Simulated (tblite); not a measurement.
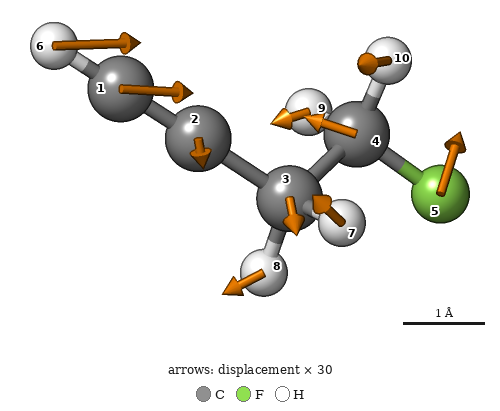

A relaxation of C4H5F. The starting structure is drawn; orange arrows show the displacements, 30 times their true length. The two geometries are superimposed by the best rigid fit.

Style: ball-and-stick. Shown at a tilt.

Level of theory: GFN2-xTB geometry optimisation, gas phase (tblite 0.8.0). 

**Describe the change and its energy.**

H6 moves most after the best rigid fit: 0.042 Å. By element the largest moves are H 0.042 Å, C 0.036 Å, F 0.032 Å. Among the contacts that change: C1–C2 1.217 → 1.196 Å, C4–F5 1.355 → 1.374 Å, C3–H7 1.106 → 1.094 Å, C3–C4 1.521 → 1.527 Å. Bond angles that change, for instance: H7–C3–H8 105.9° → 108.3°. After 24 geometry steps the energy has fallen by 1.05 kcal/mol. Cost: 0.12 s on 1 thread of Arm Neoverse N1, on a shared host.
